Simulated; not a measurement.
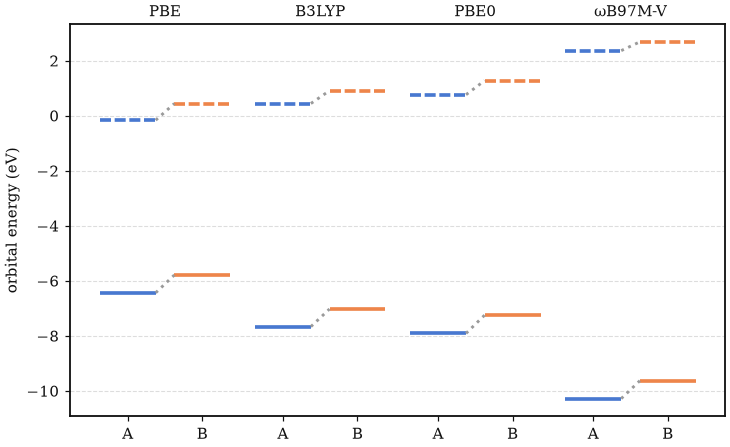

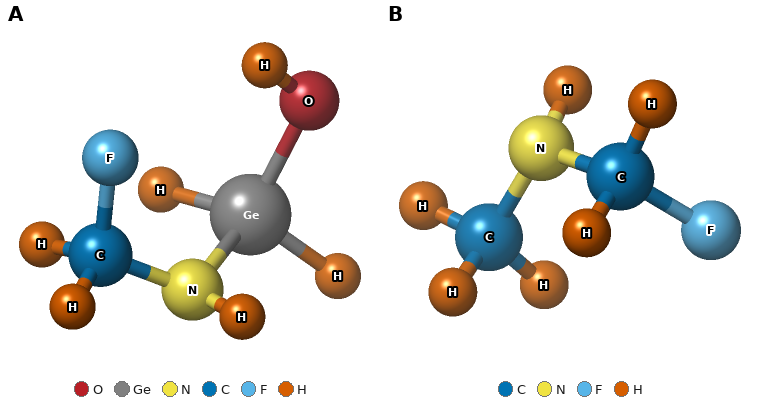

One change: A, CH₆FGeNO (SMILES [OH][GeH2][NH]CF), becomes B, C₂H₆FN (SMILES CNCF). GeH₃O (bound through Ge) on N is replaced by CH₃. HOMO (solid) and LUMO (dashed) computed in def2-TZVPP at PBE0-D4/def2-TZVP geometries, both minima by their frequencies, gas phase. Empty levels above zero depend strongly on the basis.

### What does the change do to HOMO and LUMO?

PBE: the HOMO rises by 0.65 eV, the LUMO rises by 0.60 eV, and the separation goes from 6.27 to 6.23 eV. B3LYP: the HOMO rises by 0.64 eV, the LUMO rises by 0.47 eV, and the separation goes from 8.11 to 7.93 eV. PBE0: the HOMO rises by 0.67 eV, the LUMO rises by 0.51 eV, and the separation goes from 8.67 to 8.52 eV. ωB97M-V: the HOMO rises by 0.65 eV, the LUMO rises by 0.32 eV, and the separation goes from 12.64 to 12.31 eV.

### Do the functionals agree on the effect?

They agree on the direction for both levels; the HOMO shift lies between 0.64 and 0.67 eV and the LUMO shift between 0.32 and 0.60 eV, while the separations themselves differ by up to 6.4 eV between functionals.

Note: one conformer of each flexible molecule.
